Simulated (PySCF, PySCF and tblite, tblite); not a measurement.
# isobutanol (C₄H₁₀O): conformers and averaged spectra

Which conformers does isobutanol (C₄H₁₀O) (`CC(C)CO`) populate, and what do their averaged NMR parameters look like?

Programs: PySCF 2.14.0 with density-fitted response routines of our own, and tblite 0.8.0. All values are computed, except where a source is named. Atoms count from 0 throughout.

### Step 1. The molecule as given

15 atoms, charge 0, multiplicity 1; geometry from: MMFF94s geometry.

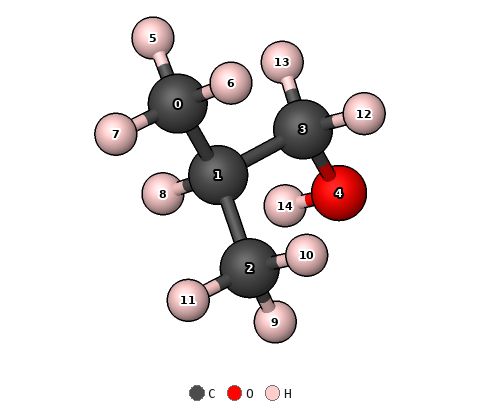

The starting geometry (carbon dark grey, oxygen red, hydrogen pink), atoms numbered.

### Step 2. GFN2-xTB relaxation, conformer 1

Job settings and geometry (Å):

```
{"job": {"xc": "GFN2-xTB", "basis": "xTB", "kind": "relax"}, "charge": 0, "multiplicity": 1}
C     -0.757300     1.400300    -0.194300
C     -0.059900     0.064400    -0.352800
C     -0.990300    -1.090300     0.026100
C      1.214500     0.037400     0.504100
O      1.935900    -1.179200     0.312700
H     -0.113200     2.225700    -0.494500
H     -1.075800     1.578900     0.839000
H     -1.652800     1.448100    -0.821600
H      0.233100    -0.074700    -1.394000
H     -0.526400    -2.059900    -0.134200
H     -1.308400    -1.030800     1.071200
H     -1.907400    -1.059100    -0.593100
H      0.969400     0.101300     1.588700
H      1.881100     0.865200     0.259400
H      2.153100    -1.219400    -0.638600
```

On the command line:

```
$ OMP_NUM_THREADS=1 python ens_run.py task.json out
```

This one command runs the whole study; its stages follow in the order run.

The program printed:

```text
step      E/eV     max force
  0    -482.26866    0.798
  1    -482.29873    0.337
  2    -482.30433    0.224
  3    -482.30970    0.183
  4    -482.31377    0.149
  5    -482.31622    0.142
  6    -482.31822    0.141
  7    -482.31993    0.111
  8    -482.32088    0.067
  9    -482.32129    0.055
 10    -482.32158    0.048
 11    -482.32197    0.052
 12    -482.32236    0.054
 13    -482.32263    0.037
 14    -482.32263    0.037
 15    -482.32272    0.027
 16    -482.32292    0.028
 17    -482.32299    0.031
 18    -482.32310    0.031
 19    -482.32318    0.026
 20    -482.32329    0.030
 21    -482.32344    0.039
 22    -482.32361    0.041
 23    -482.32375    0.033
 24    -482.32385    0.025
 25    -482.32393    0.027
 26    -482.32403    0.031
 27    -482.32414    0.032
 28    -482.32429    0.034
 29    -482.32447    0.041
 30    -482.32465    0.038
 31    -482.32477    0.030
 32    -482.32484    0.024
 33    -482.32492    0.025
 34    -482.32502    0.035
 35    -482.32512    0.032
 36    -482.32522    0.023
 37    -482.32530    0.026
 38    -482.32537    0.026
 39    -482.32543    0.022
 40    -482.32549    0.018
 41    -482.32553    0.015
 42    -482.32557    0.013
 43    -482.32559    0.009
 44    -482.32561    0.008
 45    -482.32562    0.009
 46    -482.32563    0.008
 47    -482.32564    0.008
 48    -482.32565    0.007
 49    -482.32565    0.006
 50    -482.32566    0.007
 51    -482.32567    0.007
 52    -482.32568    0.007
 53    -482.32569    0.007
 54    -482.32570    0.006
 55    -482.32570    0.008
 56    -482.32571    0.006
 57    -482.32571    0.005
 58    -482.32572    0.004
 59    -482.32572    0.004
```

Relaxing gained 0.057 eV and moved the atoms by 0.06 Å on average (rms).

GFN2-xTB relaxation, conformer 2:

Job settings and geometry (Å):

```
{"job": {"xc": "GFN2-xTB", "basis": "xTB", "kind": "relax"}, "charge": 0, "multiplicity": 1}
C      0.042300     1.409100    -0.151300
C     -0.271600    -0.071900    -0.349300
C     -1.478400    -0.479100     0.491200
C      0.933600    -0.944600     0.024100
O      2.032700    -0.708500    -0.826800
H      0.319400     1.629100     0.880200
H     -0.846000     2.021600    -0.392600
H      0.850300     1.745100    -0.804400
H     -0.491100    -0.235500    -1.400200
H     -2.365500     0.120700     0.210700
H     -1.742000    -1.531000     0.325400
H     -1.311400    -0.332300     1.560100
H      0.670800    -2.010300    -0.054500
H      1.261200    -0.781600     1.062900
H      2.391400     0.177100    -0.612200
```

The program printed:

```text
step      E/eV     max force
  0    -482.26467    0.760
  1    -482.29036    0.287
  2    -482.29587    0.240
  3    -482.30133    0.159
  4    -482.30551    0.139
  5    -482.30793    0.129
  6    -482.30925    0.114
  7    -482.31039    0.084
  8    -482.31143    0.071
  9    -482.31220    0.070
 10    -482.31272    0.059
 11    -482.31316    0.063
 12    -482.31357    0.059
 13    -482.31389    0.047
 14    -482.31413    0.036
 15    -482.31413    0.036
 16    -482.31425    0.035
 17    -482.31456    0.037
 18    -482.31461    0.033
 19    -482.31482    0.030
 20    -482.31492    0.027
 21    -482.31500    0.026
 22    -482.31507    0.028
 23    -482.31515    0.027
 24    -482.31521    0.024
 25    -482.31525    0.020
 26    -482.31528    0.017
 27    -482.31533    0.019
 28    -482.31538    0.026
 29    -482.31544    0.025
 30    -482.31548    0.014
 31    -482.31550    0.010
 32    -482.31551    0.009
 33    -482.31552    0.010
 34    -482.31553    0.010
 35    -482.31555    0.010
 36    -482.31557    0.011
 37    -482.31559    0.011
 38    -482.31561    0.012
 39    -482.31563    0.012
 40    -482.31565    0.012
 41    -482.31568    0.013
 42    -482.31569    0.010
 43    -482.31571    0.009
 44    -482.31573    0.010
 45    -482.31574    0.009
 46    -482.31575    0.005
 47    -482.31575    0.005
 48    -482.31576    0.008
 49    -482.31577    0.009
 50    -482.31578    0.008
 51    -482.31579    0.009
 52    -482.31581    0.010
 53    -482.31582    0.010
 54    -482.31584    0.012
 55    -482.31586    0.009
 56    -482.31587    0.008
 57    -482.31588    0.007
 58    -482.31588    0.006
 59    -482.31589    0.006
 60    -482.31589    0.005
 61    -482.31590    0.004
 62    -482.31590    0.005
 63    -482.31590    0.005
 64    -482.31590    0.004
 65    -482.31591    0.005
```

Relaxing gained 0.051 eV and moved the atoms by 0.05 Å on average (rms).

**GFN2-xTB relaxation, conformer 3**

Job settings and geometry (Å):

```
{"job": {"xc": "GFN2-xTB", "basis": "xTB", "kind": "relax"}, "charge": 0, "multiplicity": 1}
C      1.426600    -0.501900     0.319300
C      0.216200    -0.017600    -0.513400
C     -0.070000     1.440300    -0.185500
C     -1.004900    -0.908300    -0.284800
O     -1.403200    -0.942400     1.094800
H      1.220400    -0.422700     1.392900
H      2.306600     0.104300     0.091000
H      1.661000    -1.538800     0.095700
H      0.494400    -0.093100    -1.564300
H     -0.947700     1.794000    -0.757700
H     -0.292800     1.595400     0.873000
H      0.771400     2.073300    -0.451100
H     -0.783600    -1.944000    -0.563200
H     -1.849700    -0.579200    -0.882200
H     -1.749100    -0.051200     1.313600
```

The program printed:

```text
step      E/eV     max force
  0    -482.24572    1.007
  1    -482.28124    0.260
  2    -482.28525    0.209
  3    -482.28870    0.163
  4    -482.29258    0.155
  5    -482.29475    0.109
  6    -482.29610    0.110
  7    -482.29704    0.091
  8    -482.29781    0.069
  9    -482.29828    0.060
 10    -482.29855    0.056
 11    -482.29877    0.044
 12    -482.29902    0.050
 13    -482.29929    0.048
 14    -482.29955    0.041
 15    -482.29980    0.053
 16    -482.30007    0.053
 17    -482.30037    0.056
 18    -482.30066    0.048
 19    -482.30092    0.047
 20    -482.30113    0.049
 21    -482.30129    0.036
 22    -482.30129    0.036
 23    -482.30136    0.026
 24    -482.30147    0.023
 25    -482.30152    0.023
 26    -482.30160    0.023
 27    -482.30165    0.022
 28    -482.30171    0.022
 29    -482.30179    0.028
 30    -482.30188    0.026
 31    -482.30197    0.024
 32    -482.30205    0.024
 33    -482.30213    0.026
 34    -482.30221    0.024
 35    -482.30228    0.020
 36    -482.30234    0.019
 37    -482.30240    0.022
 38    -482.30246    0.023
 39    -482.30252    0.021
 40    -482.30257    0.019
 41    -482.30263    0.019
 42    -482.30273    0.029
 43    -482.30285    0.034
 44    -482.30298    0.029
 45    -482.30309    0.022
 46    -482.30316    0.017
 47    -482.30320    0.015
 48    -482.30321    0.009
 49    -482.30323    0.010
 50    -482.30324    0.009
 51    -482.30325    0.008
 52    -482.30326    0.007
 53    -482.30327    0.008
 54    -482.30327    0.008
 55    -482.30328    0.007
 56    -482.30329    0.005
 57    -482.30329    0.006
 58    -482.30330    0.005
 59    -482.30330    0.006
 60    -482.30330    0.005
 61    -482.30331    0.005
 62    -482.30331    0.005
 63    -482.30331    0.004
```

The energy fell by 0.058 eV, and the atoms moved 0.07 Å (root mean square).

### Step 3. GFN2-xTB relaxation, conformer 4

Job settings and geometry (Å):

```
{"job": {"xc": "GFN2-xTB", "basis": "xTB", "kind": "relax"}, "charge": 0, "multiplicity": 1}
C     -0.897900    -1.134800     0.282400
C     -0.212500     0.231400     0.191100
C     -0.975500     1.165100    -0.713000
C      1.237100     0.089700    -0.291400
O      1.981900    -0.697400     0.652000
H     -0.937800    -1.625000    -0.697500
H     -1.937800    -1.013100     0.627500
H     -0.388000    -1.793700     0.989000
H     -0.191100     0.648200     1.214000
H     -1.033200     0.779600    -1.735300
H     -2.014600     1.298500    -0.360900
H     -0.517200     2.153500    -0.746700
H      1.711500     1.065200    -0.353000
H      1.284100    -0.408400    -1.264400
H      2.886700    -0.750800     0.301600
```

The program printed:

```text
step      E/eV     max force
  0    -482.20835    0.962
  1    -482.24156    0.213
  2    -482.24538    0.185
  3    -482.24873    0.151
  4    -482.25199    0.169
  5    -482.25430    0.127
  6    -482.25558    0.086
  7    -482.25637    0.078
  8    -482.25702    0.072
  9    -482.25750    0.052
 10    -482.25783    0.044
 11    -482.25811    0.044
 12    -482.25844    0.052
 13    -482.25878    0.048
 14    -482.25904    0.035
 15    -482.25904    0.035
 16    -482.25914    0.027
 17    -482.25935    0.030
 18    -482.25941    0.027
 19    -482.25958    0.028
 20    -482.25969    0.026
 21    -482.25984    0.030
 22    -482.25996    0.032
 23    -482.26008    0.025
 24    -482.26018    0.023
 25    -482.26030    0.028
 26    -482.26043    0.035
 27    -482.26055    0.037
 28    -482.26067    0.029
 29    -482.26082    0.033
 30    -482.26097    0.034
 31    -482.26108    0.021
 32    -482.26115    0.020
 33    -482.26121    0.019
 34    -482.26127    0.024
 35    -482.26133    0.017
 36    -482.26136    0.014
 37    -482.26139    0.012
 38    -482.26141    0.016
 39    -482.26145    0.022
 40    -482.26149    0.025
 41    -482.26154    0.022
 42    -482.26159    0.019
 43    -482.26164    0.023
 44    -482.26168    0.016
 45    -482.26171    0.010
 46    -482.26173    0.010
 47    -482.26174    0.013
 48    -482.26176    0.012
 49    -482.26178    0.009
 50    -482.26179    0.009
 51    -482.26180    0.008
 52    -482.26181    0.010
 53    -482.26183    0.008
 54    -482.26184    0.009
 55    -482.26185    0.010
 56    -482.26187    0.010
 57    -482.26189    0.011
 58    -482.26190    0.011
 59    -482.26191    0.007
 60    -482.26192    0.005
 61    -482.26192    0.004
 62    -482.26193    0.004
```

Gain 0.054 eV; displacement 0.06 Å root mean square.

**GFN2-xTB relaxation, conformer 5**

Job settings and geometry (Å):

```
{"job": {"xc": "GFN2-xTB", "basis": "xTB", "kind": "relax"}, "charge": 0, "multiplicity": 1}
C     -0.954000    -1.207200     0.032400
C     -0.315900     0.119000     0.442200
C     -0.774700     1.241200    -0.460100
C      1.216600     0.011500     0.448700
O      1.708100    -0.297000    -0.834200
H     -2.058700    -1.134600     0.096200
H     -0.640700    -2.017600     0.685100
H     -0.699200    -1.469600    -0.992100
H     -0.630300     0.342300     1.475500
H     -0.337800     2.196800    -0.162400
H     -0.523800     1.054000    -1.511200
H     -1.875600     1.355000    -0.404900
H      1.535700    -0.787800     1.149800
H      1.671600     0.945500     0.785100
H      2.674300    -0.343600    -0.772100
```

The program printed:

```text
step      E/eV     max force
  0    -482.19092    1.012
  1    -482.21633    0.209
  2    -482.21933    0.180
  3    -482.22301    0.142
  4    -482.22588    0.122
  5    -482.22798    0.106
  6    -482.22897    0.098
  7    -482.22960    0.083
  8    -482.23015    0.061
  9    -482.23067    0.065
 10    -482.23118    0.058
 11    -482.23177    0.082
 12    -482.23257    0.086
 13    -482.23347    0.075
 14    -482.23416    0.061
 15    -482.23454    0.033
 16    -482.23454    0.033
 17    -482.23467    0.029
 18    -482.23491    0.023
 19    -482.23495    0.021
 20    -482.23505    0.021
 21    -482.23509    0.018
 22    -482.23515    0.018
 23    -482.23521    0.024
 24    -482.23531    0.032
 25    -482.23545    0.037
 26    -482.23558    0.035
 27    -482.23569    0.029
 28    -482.23581    0.026
 29    -482.23593    0.032
 30    -482.23604    0.029
 31    -482.23610    0.022
 32    -482.23615    0.017
 33    -482.23618    0.018
 34    -482.23623    0.017
 35    -482.23627    0.022
 36    -482.23630    0.023
 37    -482.23634    0.018
 38    -482.23637    0.011
 39    -482.23639    0.011
 40    -482.23641    0.010
 41    -482.23643    0.009
 42    -482.23644    0.009
 43    -482.23646    0.008
 44    -482.23647    0.007
 45    -482.23647    0.006
 46    -482.23648    0.004
```

Gain 0.046 eV; displacement 0.06 Å root mean square.

### Step 4. DFT optimisation, start 1: PBE0-D3(BJ)/def2-SVP

Job settings and geometry (Å):

```
{"job": {"kind": "geom", "xc": "PBE0", "basis": "def2-SVP", "d3": "d3bj", "grid": 1, "maxiter": 40}, "charge": 0, "multiplicity": 1}
C     -0.762171     1.413180    -0.183941
C     -0.069261     0.065315    -0.357780
C     -1.001514    -1.081102     0.024756
C      1.211441     0.013415     0.485655
O      1.950845    -1.169698     0.298265
H     -0.105906     2.228118    -0.481510
H     -1.043154     1.561055     0.856322
H     -1.662199     1.456240    -0.792458
H      0.215824    -0.050522    -1.412072
H     -0.469708    -2.028721    -0.016984
H     -1.370523    -0.941095     1.038332
H     -1.852317    -1.126564    -0.651134
H      0.960288     0.033298     1.548717
H      1.835565     0.891883     0.260844
H      2.158377    -1.256813    -0.638924
```

The program printed:

```text
step   0  E = -233.22736412  max force = 0.015669
step   1  E = -233.22879251  max force = 0.002907
step   2  E = -233.22881632  max force = 0.000477
step   3  E = -233.22881928  max force = 0.000187
optimisation converged
```

Wall time 29 s (1 thread of Arm Neoverse N1, shared host); peak memory 0.48 GiB.

Relaxing gained 0.040 eV and moved the atoms by 0.03 Å on average (rms).

### Step 5. DFT optimisation, start 2: PBE0-D3(BJ)/def2-SVP

Job settings and geometry (Å):

```
{"job": {"kind": "geom", "xc": "PBE0", "basis": "def2-SVP", "d3": "d3bj", "grid": 1, "maxiter": 40}, "charge": 0, "multiplicity": 1}
C      0.037977     1.418211    -0.133898
C     -0.264753    -0.065299    -0.342962
C     -1.483940    -0.479315     0.475817
C      0.939535    -0.935123     0.046068
O      2.058248    -0.759124    -0.788498
H      0.319781     1.606329     0.901038
H     -0.841314     2.015952    -0.362127
H      0.844766     1.754045    -0.783342
H     -0.471931    -0.236381    -1.404655
H     -2.350514     0.112962     0.191992
H     -1.717011    -1.529134     0.315230
H     -1.296380    -0.327078     1.536823
H      0.676764    -1.991761    -0.047186
H      1.207398    -0.737878     1.095429
H      2.336961     0.161584    -0.736405
```

The program printed:

```text
step   0  E = -233.22662865  max force = 0.013635
step   1  E = -233.22823799  max force = 0.003746
step   2  E = -233.22828399  max force = 0.000689
step   3  E = -233.22829072  max force = 0.000252
optimisation converged
```

It took 29 s on 1 thread of Arm Neoverse N1, shared host; peak memory 0.5 GiB.

Gain 0.045 eV; displacement 0.08 Å root mean square.

[end of part 1 of 3]
